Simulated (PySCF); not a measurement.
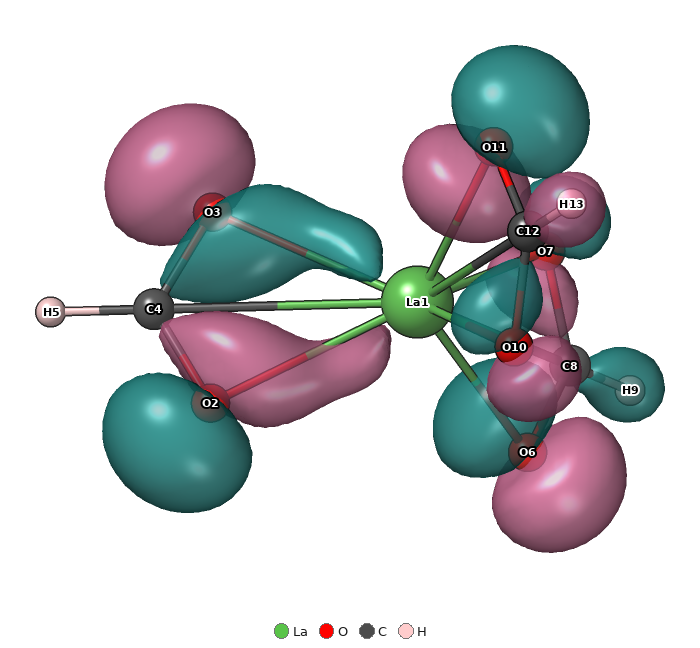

Figure 1: C3H3LaO6. The HOMO−1 at ±0.1 Å⁻³ᐟ² (teal and pink are the two phases), seen from one side.

Core potentials replace the inner electrons of La.

All numbers below come from RKS TPSS, La lcecp-1-SVP with ECP46, O def2-SVP, C def2-SVP, H def2-SVP; non-relativistic Hamiltonian with scalar-relativistic core potentials where named; density fitting (PySCF 2.14.0).

```yaml
atoms:
  - { symbol: La, position_ang: [0.0000, 0.0000, 0.0000] }
  - { symbol: O, position_ang: [2.2160, -0.1202, 1.1077] }
  - { symbol: O, position_ang: [2.2160, 0.1202, -1.1077] }
  - { symbol: C, position_ang: [2.8354, 0.0000, 0.0000] }
  - { symbol: H, position_ang: [3.9479, 0.0000, 0.0000] }
  - { symbol: O, position_ang: [-1.0039, 1.9792, 1.1077] }
  - { symbol: O, position_ang: [-1.2121, 1.8590, -1.1077] }
  - { symbol: C, position_ang: [-1.4177, 2.4556, 0.0000] }
  - { symbol: H, position_ang: [-1.9739, 3.4190, 0.0000] }
  - { symbol: O, position_ang: [-1.2121, -1.8590, 1.1077] }
  - { symbol: O, position_ang: [-1.0039, -1.9792, -1.1077] }
  - { symbol: C, position_ang: [-1.4177, -2.4555, 0.0000] }
  - { symbol: H, position_ang: [-1.9740, -3.4189, 0.0000] }
```

Question: Describe this orbital and give its energy.

Answer: It lies mainly on O2 (about 20 %), O3 (about 20 %), O6 (about 20 %) and O11 (about 20 %); largely a combination of lone pairs on O2, O3, O6 and O11. It is one of a degenerate set, so its orientation is arbitrary. Its energy is −7.49 eV.

Time and hardware: the PySCF run behind this (13 atoms in its input) took 79 s of wall time on 4 threads of Arm Neoverse V2. The host was shared with other jobs, which can slow a run.
